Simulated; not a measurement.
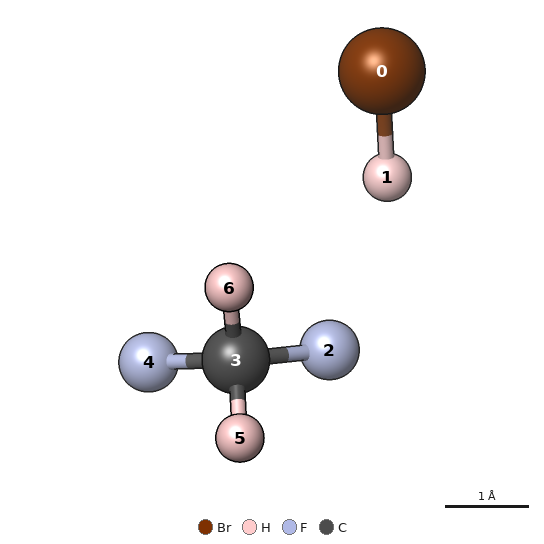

The structure as it stands in the input. Atoms are numbered from 0, in the order of the input.

The calculation was set up as follows.

```yaml
crystal:
  periodic: [false, false, false]
  atoms:
    - {symbol: Br, position_ang: [-0.247638, 0.782307, -2.833104]}
    - {symbol: H, position_ang: [-0.327885, -0.332221, -1.950578]}
    - {symbol: F, position_ang: [0.046159, -1.073698, 0.091197]}
    - {symbol: C, position_ang: [0.176013, -0.044118, 0.972153]}
    - {symbol: F, position_ang: [-0.998515, 0.114031, 1.612706]}
    - {symbol: H, position_ang: [0.947915, -0.311230, 1.697570]}
    - {symbol: H, position_ang: [0.403953, 0.864830, 0.409957]}
basis:
  gaussian: {orbitals: def2-SVP}
hamiltonian: {xc: {name: CAM-B3LYP}, dispersion: d4}
md: {n_steps: 80, timestep: 0.5, temperature: 1000, ensemble: nvt_langevin, seed: 110, friction: 0.05, initial_velocities: maxwell_boltzmann}
```

It was started with:

```sh
dft run in.yaml --threads 4 --pin off --events-out ev --progress --plain --max-ram 9574MiB
```

What the program printed (its end):

```
mean field -76553.49949521 eV, -2813.2892166232 hartree, gradient 6.6e-6 eV, S^2 0.000000; 1 other end points of the search recorded, 0 dependent functions left out
the calculation of the forces begins
reference -76553.49959656 eV, -2813.2892203478 hartree; 31, 31 occupied and 58, 58 virtual orbitals, 939 factors
md step    80: t =    40.00 fs  T =   967.4 K  F+E_penalty+E_count = -76553.56864460 eV  E_kin = 0.875351 eV  (25 SCF iters, 3 dispersion substeps)
Total energy: -76553.56874595 eV, -2813.2917615412 hartree
Atom 0 at    -0.110003     0.813823    -2.723616 Å, force     0.610756     0.459848    -0.862002 eV/Å
Atom 1 at    -0.876227     0.338288    -1.674964 Å, force    -0.598198    -0.486916     0.854345 eV/Å
Atom 2 at     0.207959    -0.827345     0.109089 Å, force     1.056375     0.047479    -0.166855 eV/Å
Atom 3 at     0.353818     0.107311     1.059727 Å, force    -1.802991    -0.205929     1.511779 eV/Å
Atom 4 at    -0.862243    -0.035969     1.778140 Å, force     2.116151     0.676019    -0.298650 eV/Å
Atom 5 at     1.278758    -0.035251     1.756567 Å, force    -1.551180    -0.179854    -1.137381 eV/Å
Atom 6 at     0.338205     1.119834     0.601929 Å, force     0.169087    -0.310648     0.098764 eV/Å
Dipole moment:     0.266664     0.169174     0.205575 e Å
```

The calculation finished and met its thresholds.

The run behind this (7 atoms in its input) took 2.3 min of wall time on 4 threads of AMD EPYC 7R43. The host was shared, so the time is rough. The program was a development build.
